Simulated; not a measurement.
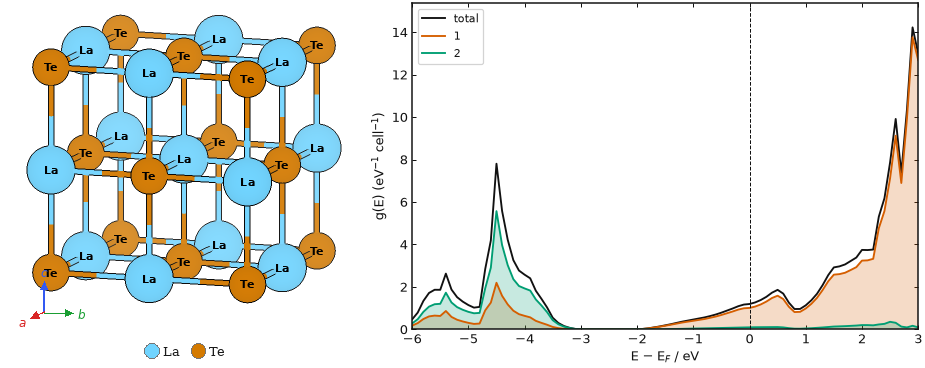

Density of states, beside the structure. Energies are counted from the Fermi level. The partial curves are projected on Löwdin-orthogonalised atomic shells.

Structure: LaTe, space group Fm-3m, 2 atoms in the cell, rocksalt type; a = 4.54 Å, b = 4.54 Å, c = 4.54 Å, α = 60.00°, β = 60.00°, γ = 60.00°.

Level of theory: DFT HSE06 + D3(BJ), scalar-relativistic, plane waves, PAW, no spin polarisation, 6×6×6 k mesh, 420 eV cutoff, Gaussian smearing of 0.05 eV.

### The numbered curves are projections. Which is which? The candidates: La, Te.

1 is La; 2 is Te.

### What is the density of states at the Fermi level?

It is a metal. The density of states at the Fermi level is about 1.2 per eV and cell (mean within 0.25 eV), or 0.61 per atom.

The run behind this (2 atoms in its input) took 39 s on 4 threads of Arm Neoverse N1, with a peak memory of 2.1 GiB. The host was shared, and the program was a development build.
